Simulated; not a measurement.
# Geometry relaxation of SiN2H6

- system: SiN2H6
- method: RKS PBE0-D4/def2-mTZVP

The input holds or restrains some coordinates. It belongs to a series of runs on one base structure; here: pulled along the bonds that form and break, towards end B. Figures and captions count atoms from 1; the log counts them from 0 in places.

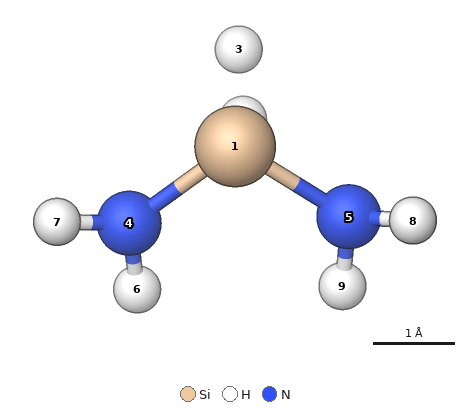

Fig. 1: The starting structure (ball-and-stick view, seen at a tilt; atoms are numbered from 1 in the order of the input).

Input
```yaml
crystal:
  periodic: [false, false, false]
  atoms:
    - { symbol: Si, position_ang: [0.8393, 0.1236, -0.4764] }
    - { symbol: H, position_ang: [-0.5811, -1.0598, -0.835] }
    - { symbol: H, position_ang: [0.0567, -1.2089, -1.5449] }
    - { symbol: "N", position_ang: [-0.5122, 1.2041, -0.5031] }
    - { symbol: "N", position_ang: [0.6332, -0.7628, 1.0064] }
    - { symbol: H, position_ang: [-1.2593, 1.2102, 0.1777] }
    - { symbol: H, position_ang: [-0.4687, 2.0758, -0.9971] }
    - { symbol: H, position_ang: [1.4426, -1.0001, 1.5503] }
    - { symbol: H, position_ang: [-0.1505, -0.5821, 1.6221] }
basis:
  gaussian: { orbitals: def2-mTZVP }
hamiltonian:
  xc: pbe0
  dispersion: d4
relax:
  f_tol: 0.15
  max_steps: 25
  restrain:
    - { distance: [2, 1], at: 0.62, k: 30.0 }
    - { distance: [0, 1], at: 2.72, k: 30.0 }
    - { distance: [0, 2], at: 2.72, k: 30.0 }
```

Launch command:
```bash
dft run input.yaml --threads 2 --pin off --max-ram 3072MiB --backend cpu --events-out ev --progress --plain --runs-dir out
```

Log
```
The last accepted step is kept in [file] (removed where the run ends without a failure and the disk answers)
Engine: dft, aarch64-unknown-linux-gnu
Functional definition: PBE0
  parameter a = 0.25
  parameter kappa = 0.804
  parameter beta = 0.06672455060314922
  exchange = (1 - a)*pbe_x(kappa = kappa, mu = beta*pi^2/3) + a*exact_x
  correlation = pbe_c(beta = beta)
768 factors; integrals over basis functions are off by at most 5.9e-4 eV
mean field evaluation 1: about -10935.8488 eV, gradient 8.1e1 eV
mean field evaluation 2: about -10918.4070 eV, gradient 1.1e2 eV
mean field evaluation 4: about -10947.9899 eV, gradient 2.6e0 eV
mean field evaluation 8: about -10948.0430 eV, gradient 2.6e-1 eV
mean field evaluation 16: about -10948.0432 eV, gradient 1.3e-5 eV
mean field -10948.04318440 eV, -402.3331661765 hartree, gradient 1.3e-5 eV, S^2 0.000000; 0 other end points of the search recorded, 0 dependent functions left out
the calculation of the forces begins
reference -10948.04321124 eV, -402.3331671627 hartree; 17, 17 occupied and 61, 61 virtual orbitals, 768 factors
relax step   1: F+E_penalty+E_count = -10948.18679781 eV  Δ(F+E_penalty+E_count) = +0.000e0 eV  max|allowed force component| = 2.754e0 eV/Å  E_restraint = 22.91293109 eV  max|allowed force component, restraints' pulls added| = 3.423e1 eV/Å  Δτ_max = 0.0000 Å  (26 SCF iters, accepted)
  distance H 2 - H 1 = 0.9659 Å
  distance Si 0 - H 1 = 1.8832 Å
  distance Si 0 - H 2 = 1.8788 Å
these checks for a lower state are left out or cut short: starts, cluster_reference, orbital_swaps, neighbouring_geometries, increment
768 factors; integrals over basis functions are off by at most 5.9e-4 eV
mean field -10948.52921699 eV, -402.3510275447 hartree, gradient 2.6e-5 eV, S^2 0.000000; 0 other end points of the search recorded, 0 dependent functions left out
the calculation of the forces begins
reference -10948.52924371 eV, -402.3510285267 hartree; 17, 17 occupied and 61, 61 virtual orbitals, 768 factors
relax step   2: F+E_penalty+E_count = -10948.67595378 eV  Δ(F+E_penalty+E_count) = -4.892e-1 eV  max|allowed force component| = 2.570e0 eV/Å  E_restraint = 10.47898927 eV  max|allowed force component, restraints' pulls added| = 2.295e1 eV/Å  Δτ_max = 0.1952 Å  (27 SCF iters, accepted)
  distance H 2 - H 1 = 0.8873 Å
  distance Si 0 - H 1 = 2.1632 Å
  distance Si 0 - H 2 = 2.1569 Å
these checks for a lower state are left out or cut short: starts, cluster_reference, orbital_swaps, neighbouring_geometries, increment
768 factors; integrals over basis functions are off by at most 5.9e-4 eV
mean field -10948.91350869 eV, -402.3651500042 hartree, gradient 1.1e-5 eV, S^2 0.000000; 0 other end points of the search recorded, 0 dependent functions left out
the calculation of the forces begins
reference -10948.91353571 eV, -402.3651509973 hartree; 17, 17 occupied and 61, 61 virtual orbitals, 768 factors
relax step   3: F+E_penalty+E_count = -10949.04156355 eV  Δ(F+E_penalty+E_count) = -3.656e-1 eV  max|allowed force component| = 1.314e0 eV/Å  E_restraint = 2.60882938 eV  max|allowed force component, restraints' pulls added| = 1.121e1 eV/Å  Δτ_max = 0.1950 Å  (27 SCF iters, accepted)
  distance H 2 - H 1 = 0.7614 Å
  distance Si 0 - H 1 = 2.4406 Å
  distance Si 0 - H 2 = 2.4446 Å
these checks for a lower state are left out or cut short: starts, cluster_reference, orbital_swaps, neighbouring_geometries, increment
768 factors; integrals over basis functions are off by at most 5.9e-4 eV
mean field evaluation 32: about -10949.0230 eV, gradient 2.0e-1 eV
mean field -10949.05768279 eV, -402.3704483045 hartree, gradient 2.5e-5 eV, S^2 0.000000; 0 other end points of the search recorded, 0 dependent functions left out
the calculation of the forces begins
reference -10949.05771028 eV, -402.3704493151 hartree; 17, 17 occupied and 61, 61 virtual orbitals, 768 factors
relax step   4: F+E_penalty+E_count = -10949.18414509 eV  Δ(F+E_penalty+E_count) = -1.426e-1 eV  max|allowed force component| = 2.827e0 eV/Å  E_restraint = 0.02802326 eV  max|allowed force component, restraints' pulls added| = 1.840e0 eV/Å  Δτ_max = 0.1921 Å  (26 SCF iters, accepted)
  distance H 2 - H 1 = 0.6630 Å
  distance Si 0 - H 1 = 2.7222 Å
  distance Si 0 - H 2 = 2.7239 Å
these checks for a lower state are left out or cut short: starts, cluster_reference, orbital_swaps, neighbouring_geometries, increment
768 factors; integrals over basis functions are off by at most 6.3e-4 eV
mean field -10949.20827569 eV, -402.3759824915 hartree, gradient 2.5e-5 eV, S^2 0.000000; 0 other end points of the search recorded, 0 dependent functions left out
the calculation of the forces begins
reference -10949.20830325 eV, -402.3759835045 hartree; 17, 17 occupied and 61, 61 virtual orbitals, 768 factors
relax step   5: F+E_penalty+E_count = -10949.33548983 eV  Δ(F+E_penalty+E_count) = -1.513e-1 eV  max|allowed force component| = 2.612e0 eV/Å  E_restraint = 0.04743049 eV  max|allowed force component, restraints' pulls added| = 1.158e0 eV/Å  Δτ_max = 0.1446 Å  (27 SCF iters, accepted)
  distance H 2 - H 1 = 0.6760 Å
  distance Si 0 - H 1 = 2.7233 Å
  distance Si 0 - H 2 = 2.7241 Å
these checks for a lower state are left out or cut short: starts, cluster_reference, orbital_swaps, neighbouring_geometries, increment
768 factors; integrals over basis functions are off by at most 5.9e-4 eV
mean field -10949.29725851 eV, -402.3792525498 hartree, gradient 1.5e-5 eV, S^2 0.000000; 0 other end points of the search recorded, 0 dependent functions left out
the calculation of the forces begins
reference -10949.29728628 eV, -402.3792535706 hartree; 17, 17 occupied and 61, 61 virtual orbitals, 768 factors
relax step   6: F+E_penalty+E_count = -10949.42268394 eV  Δ(F+E_penalty+E_count) = -8.719e-2 eV  max|allowed force component| = 1.692e0 eV/Å  E_restraint = 0.09482403 eV  max|allowed force component, restraints' pulls added| = 1.078e0 eV/Å  Δτ_max = 0.2000 Å  (27 SCF iters, accepted)
  distance H 2 - H 1 = 0.6979 Å
  distance Si 0 - H 1 = 2.7306 Å
  distance Si 0 - H 2 = 2.7322 Å
these checks for a lower state are left out or cut short: starts, cluster_reference, orbital_swaps, neighbouring_geometries, increment
768 factors; integrals over basis functions are off by at most 5.8e-4 eV
mean field -10949.31307812 eV, -402.3798339099 hartree, gradient 6.2e-6 eV, S^2 0.000000; 0 other end points of the search recorded, 0 dependent functions left out
the calculation of the forces begins
reference -10949.31310602 eV, -402.3798349353 hartree; 17, 17 occupied and 61, 61 virtual orbitals, 768 factors
relax step   7: F+E_penalty+E_count = -10949.43657237 eV  Δ(F+E_penalty+E_count) = -1.389e-2 eV  max|allowed force component| = 1.996e0 eV/Å  E_restraint = 0.07662699 eV  max|allowed force component, restraints' pulls added| = 2.602e-1 eV/Å  Δτ_max = 0.1990 Å  (27 SCF iters, accepted)
  distance H 2 - H 1 = 0.6909 Å
  distance Si 0 - H 1 = 2.7268 Å
  distance Si 0 - H 2 = 2.7265 Å
these checks for a lower state are left out or cut short: starts, cluster_reference, orbital_swaps, neighbouring_geometries, increment
768 factors; integrals over basis functions are off by at most 5.9e-4 eV
mean field evaluation 64: about -10949.3117 eV, gradient 1.7e-5 eV
mean field -10949.31174725 eV, -402.3797850013 hartree, gradient 1.6e-5 eV, S^2 0.000000; 0 other end points of the search recorded, 0 dependent functions left out
the calculation of the forces begins
reference -10949.31177523 eV, -402.3797860297 hartree; 17, 17 occupied and 61, 61 virtual orbitals, 768 factors
relax step   8: F+E_penalty+E_count = -10949.43602714 eV  Δ(F+E_penalty+E_count) = +5.452e-4 eV  max|allowed force component| = 1.888e0 eV/Å  E_restraint = 0.08118560 eV  max|allowed force component, restraints' pulls added| = 2.141e-1 eV/Å  Δτ_max = 0.1473 Å  (28 SCF iters, rejected (line search))
  distance H 2 - H 1 = 0.6929 Å
  distance Si 0 - H 1 = 2.7270 Å
  distance Si 0 - H 2 = 2.7266 Å
these checks for a lower state are left out or cut short: starts, cluster_reference, orbital_swaps, neighbouring_geometries, increment
768 factors; integrals over basis functions are off by at most 5.7e-4 eV
mean field -10949.32789985 eV, -402.3803785985 hartree, gradient 2.4e-5 eV, S^2 0.000000; 0 other end points of the search recorded, 0 dependent functions left out
the calculation of the forces begins
reference -10949.32792775 eV, -402.3803796237 hartree; 17, 17 occupied and 61, 61 virtual orbitals, 768 factors
relax step   9: F+E_penalty+E_count = -10949.45187919 eV  Δ(F+E_penalty+E_count) = -1.531e-2 eV  max|allowed force component| = 1.947e0 eV/Å  E_restraint = 0.08016985 eV  max|allowed force component, restraints' pulls added| = 3.331e-2 eV/Å  Δτ_max = 0.0737 Å  (28 SCF iters, accepted)
  distance H 2 - H 1 = 0.6927 Å
  distance Si 0 - H 1 = 2.7252 Å
  distance Si 0 - H 2 = 2.7254 Å
```

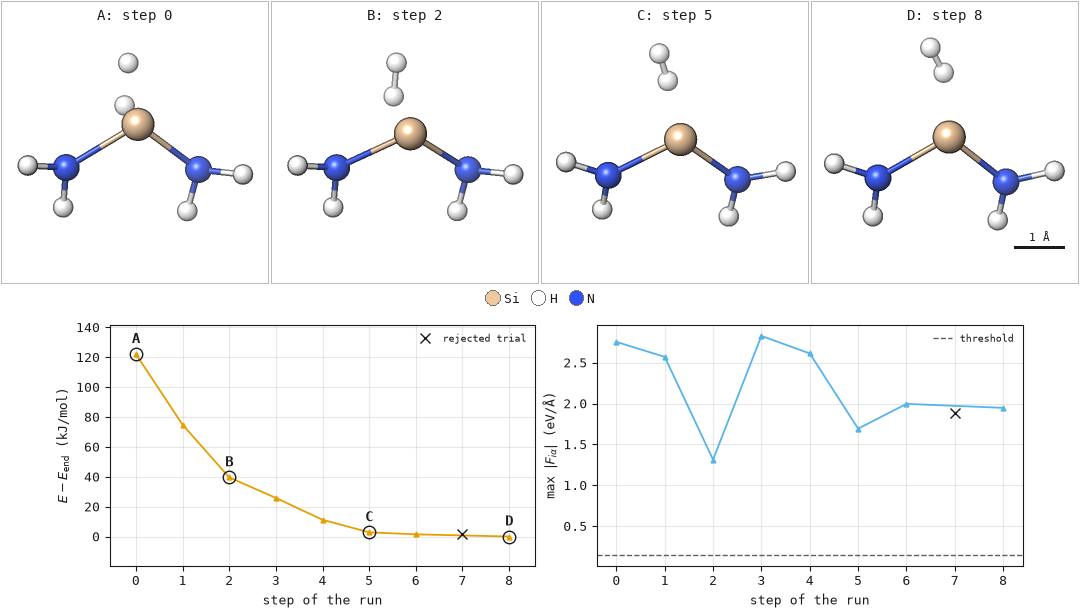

Fig. 2: Frames of the restrained relaxation (ball-and-stick view, seen at a tilt) above the curves, on which the letters mark them (the first geometry is step 0 here and step 1 in the log).

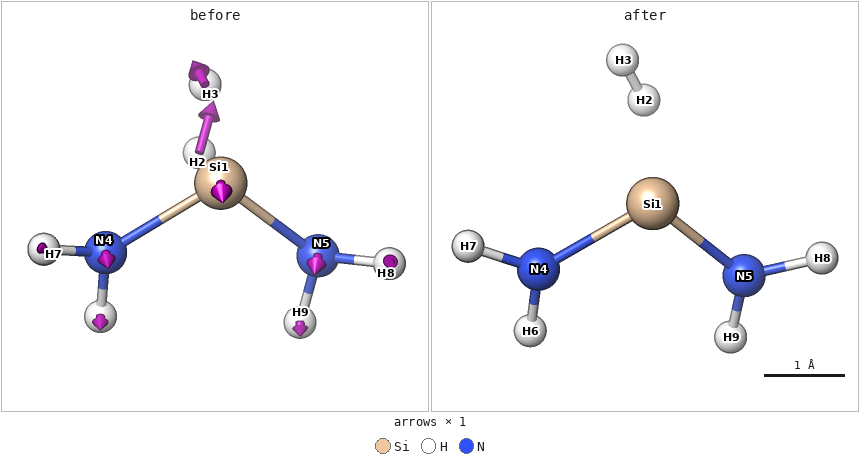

Fig. 3: Before (left) and after (right) the restrained relaxation, at one scale (ball-and-stick view, seen at a tilt). The pink arrows give the displacements, at true length. The largest move after the best rigid fit is that of H2, 0.75 Å. By element the largest moves are H 0.75 Å, Si 0.38 Å, N 0.33 Å. Among the contacts that change: H2–H3 0.966 → 0.693 Å, Si1–N5 1.740 → 1.725 Å, Si1–N4 1.731 → 1.724 Å, N4–H7 1.003 → 1.009 Å. New bonds form: H2–H3 (0.97 → 0.69 Å). Among the angles that change: Si1–N5–H9 121.3° → 128.0°, N4–Si1–N5 103.8° → 100.0°, Si1–N4–H6 124.8° → 128.1°. The energy falls by 122.1 kJ/mol in 8 geometry steps. The largest force component goes from 2.8 to 1.9 eV/Å. The line search rejected the trial step at point 7 (counted from 0) and went back. (Atoms are counted from 1 in the order of the input.)

```
768 factors; integrals over basis functions are off by at most 5.7e-4 eV
mean field -10949.32789985 eV, -402.3803785985 hartree, gradient 2.4e-5 eV, S^2 0.000000; 1 other end points of the search recorded, 0 dependent functions left out
the calculation of the forces begins
reference -10949.32792775 eV, -402.3803796237 hartree; 17, 17 occupied and 61, 61 virtual orbitals, 768 factors
Total energy: -10949.45190709 eV, -402.3849357806 hartree
Atom 0 at     0.986855     0.392152    -0.280643 Å, force     0.145846     0.233450     0.152567 eV/Å
Atom 1 at    -0.521266    -1.654806    -1.261666 Å, force    -0.991366    -0.714826     1.796584 eV/Å
Atom 2 at    -0.228413    -1.466588    -1.860557 Å, force     0.832764     0.485009    -1.947021 eV/Å
Atom 3 at    -0.422847     1.384082    -0.318422 Å, force     0.021048    -0.003336    -0.019688 eV/Å
Atom 4 at     0.691791    -0.491575     1.171038 Å, force     0.018785    -0.027063     0.015749 eV/Å
Atom 5 at    -1.199158     1.391418     0.330286 Å, force     0.001764    -0.006136     0.007984 eV/Å
Atom 6 at    -0.557535     2.048650    -1.065602 Å, force    -0.005958    -0.001388     0.011487 eV/Å
Atom 7 at     1.363730    -1.167704     1.503810 Å, force    -0.028604     0.025932    -0.009599 eV/Å
Atom 8 at    -0.113157    -0.435630     1.781755 Å, force     0.005722     0.008358    -0.008062 eV/Å
Dipole moment:    -0.378706    -0.025363     0.255722 e Å
```

Trajectory as extended XYZ (Å, eV, eV/Å), 9 frames, from step=1 to step=9
```
9
Properties=species:S:1:pos:R:3:forces:R:3 step=1 energy=-10948.18680
Si    0.8393    0.1236   -0.4764    0.9766   0.5578  -0.0424
H    -0.5811   -1.0598   -0.8350    1.4132  -1.2528  -2.7539
H     0.0567   -1.2089   -1.5449   -2.1930   0.2952   2.1149
N    -0.5122    1.2041   -0.5031   -0.1801   0.1154   0.4113
N     0.6332   -0.7628    1.0064   -0.2992   0.2927   0.3944
H    -1.2593    1.2102    0.1777   -0.0566   0.0582  -0.0441
H    -0.4687    2.0758   -0.9971    0.0623   0.1436  -0.1647
H     1.4426   -1.0001    1.5503    0.2357  -0.0901   0.0304
H    -0.1505   -0.5821    1.6221    0.0411  -0.1198   0.0541
9
Properties=species:S:1:pos:R:3:forces:R:3 step=2 energy=-10948.67595
Si    0.9558    0.2584   -0.3967   -0.1196   0.1968   0.3971
H    -0.6170   -1.1372   -0.9047    1.7121  -0.9269  -2.5704
H    -0.0289   -1.2713   -1.5554   -2.1253   0.1230   1.8394
N    -0.5086    1.2058   -0.5022    0.4069  -0.0571   0.5005
N     0.6362   -0.7578    1.0054   -0.0314   0.7911  -0.0311
H    -1.2591    1.2095    0.1772   -0.0202   0.0063  -0.0491
H    -0.4704    2.0772   -0.9974   -0.0646   0.2117  -0.2281
H     1.4423   -1.0017    1.5523    0.2156  -0.2415   0.1386
H    -0.1503   -0.5829    1.6215    0.0264  -0.1034   0.0031
9
Properties=species:S:1:pos:R:3:forces:R:3 step=3 energy=-10949.04156
Si    1.0647    0.3946   -0.3096   -1.3138  -0.1779   0.8653
H    -0.6346   -1.2179   -0.9940    0.3095  -0.4236  -0.7891
H    -0.1326   -1.3356   -1.5541   -0.6205  -0.2274   0.1745
N    -0.4998    1.2062   -0.4964    1.1166  -0.0077   0.3886
N     0.6395   -0.7453    1.0031    0.5428   1.2214  -0.4133
H    -1.2586    1.2090    0.1766    0.0575  -0.0965  -0.0883
H    -0.4718    2.0779   -0.9999   -0.1773   0.1257  -0.1835
H     1.4434   -1.0053    1.5532    0.0680  -0.3266   0.1525
H    -0.1502   -0.5836    1.6211    0.0172  -0.0874  -0.1066
9
Properties=species:S:1:pos:R:3:forces:R:3 step=4 energy=-10949.18414
Si    1.0955    0.5000   -0.2012   -0.6575  -0.2119   0.3689
H    -0.6751   -1.3472   -1.1301   -2.5920   0.2781   2.4988
H    -0.2209   -1.4265   -1.6066    2.4057  -0.6363  -2.8269
N    -0.4599    1.2531   -0.4494    0.5919   0.2942   0.2215
N     0.6709   -0.6798    1.0345    0.5208   0.8348   0.0159
H    -1.2618    1.2204    0.1726    0.0725  -0.0728  -0.1598
H    -0.4735    2.0903   -1.0226   -0.1444  -0.1926   0.0641
H     1.4652   -1.0279    1.5641   -0.2641  -0.1441  -0.0754
H    -0.1404   -0.5824    1.6387    0.0671  -0.1494  -0.1070
9
Properties=species:S:1:pos:R:3:forces:R:3 step=5 energy=-10949.33549
Si    1.1208    0.4914   -0.2331   -0.0305   0.1117   0.3561
H    -0.6566   -1.3901   -1.0798   -1.7201  -0.2208   2.3343
H    -0.2775   -1.3763   -1.6394    1.5394  -0.0946  -2.6124
N    -0.3808    1.3227   -0.3504   -0.1895   0.5243  -0.4577
N     0.7089   -0.5652    1.0701    0.1848  -0.0471   0.3626
H    -1.2474    1.1381    0.1401    0.0930  -0.0271   0.0701
H    -0.5191    2.0477   -1.0508    0.0828  -0.2762   0.2108
H     1.4289   -1.0674    1.5764   -0.1500  -0.0071  -0.1747
H    -0.1773   -0.6008    1.5669    0.1899   0.0369  -0.0892
9
Properties=species:S:1:pos:R:3:forces:R:3 step=6 energy=-10949.42268
Si    1.0395    0.4456   -0.2208    0.3267   0.0777   0.0537
H    -0.6120   -1.5009   -1.1903   -1.0400  -0.4260   1.4986
H    -0.2489   -1.3940   -1.7766    0.8931   0.1698  -1.6923
N    -0.4172    1.3491   -0.3598    0.0870  -0.8880   1.0781
N     0.7025   -0.5453    1.1534    0.1570   0.4566  -0.5392
H    -1.2510    1.2684    0.2068   -0.0284   0.0181   0.0052
H    -0.5215    2.0160   -1.0738   -0.1426   0.8925  -0.9468
H     1.4212   -1.1325    1.5302    0.1651  -0.2228   0.1614
H    -0.1125   -0.5066    1.7309   -0.4180  -0.0778   0.3813
9
Properties=species:S:1:pos:R:3:forces:R:3 step=7 energy=-10949.43657
Si    0.9804    0.3674   -0.3039   -0.0598   0.3618   0.4157
H    -0.5507   -1.6628   -1.2883   -1.1503  -0.6352   1.8562
H    -0.2233   -1.5068   -1.8763    0.9940   0.4185  -1.9957
N    -0.4174    1.3937   -0.3075    0.0703  -0.0748  -0.0972
N     0.6910   -0.5018    1.1669    0.0379   0.1021  -0.2072
H    -1.2107    1.3824    0.3230    0.1060  -0.0207   0.0218
H    -0.5416    2.0896   -1.0301    0.0201  -0.1072   0.0054
H     1.3921   -1.1169    1.5489    0.0011  -0.0882  -0.0395
H    -0.1199   -0.4447    1.7674   -0.0192   0.0436   0.0403
9
Properties=species:S:1:pos:R:3:forces:R:3 step=8 energy=-10949.43603 accepted=F
Si    1.0015    0.4108   -0.2558    0.1047   0.0766   0.0332
H    -0.5352   -1.6007   -1.2704   -1.1463  -0.5918   1.7200
H    -0.1897   -1.4512   -1.8522    0.9863   0.3502  -1.8879
N    -0.4276    1.3733   -0.3236    0.0219  -0.0139   0.1418
N     0.6830   -0.5108    1.1693    0.0894   0.1075  -0.0176
H    -1.1818    1.4053    0.3526    0.0019  -0.0233  -0.1063
H    -0.5995    1.9805   -1.1105    0.0217   0.0769   0.0607
H     1.3380   -1.2166    1.4780   -0.0800   0.1315   0.0538
H    -0.0887   -0.3906    1.8126    0.0004  -0.1137   0.0022
9
Properties=species:S:1:pos:R:3:forces:R:3 step=9 energy=-10949.45188
Si    0.9869    0.3922   -0.2806    0.1458   0.2334   0.1526
H    -0.5213   -1.6548   -1.2617   -0.9914  -0.7148   1.7966
H    -0.2284   -1.4666   -1.8606    0.8328   0.4850  -1.9470
N    -0.4228    1.3841   -0.3184    0.0210  -0.0033  -0.0197
N     0.6918   -0.4916    1.1710    0.0188  -0.0271   0.0157
H    -1.1992    1.3914    0.3303    0.0018  -0.0061   0.0080
H    -0.5575    2.0486   -1.0656   -0.0060  -0.0014   0.0115
H     1.3637   -1.1677    1.5038   -0.0286   0.0259  -0.0096
H    -0.1132   -0.4356    1.7818    0.0057   0.0084  -0.0081
```

Key numbers

| quantity | value |
| --- | --- |
| outcome | converged under the restraints of the input |
| total energy | −10949.4519 eV |
| mean-field energy | −10949.3279 eV |
| largest force (length of the vector) at the end, held atoms and coordinates included | 2.173 eV/Å |
| hardware | 2 threads of Arm Neoverse V2, 24 GiB of memory available, shared host |
| wall time | 12 s (CPU time 23 s) |
| peak memory | 0.14 GiB |
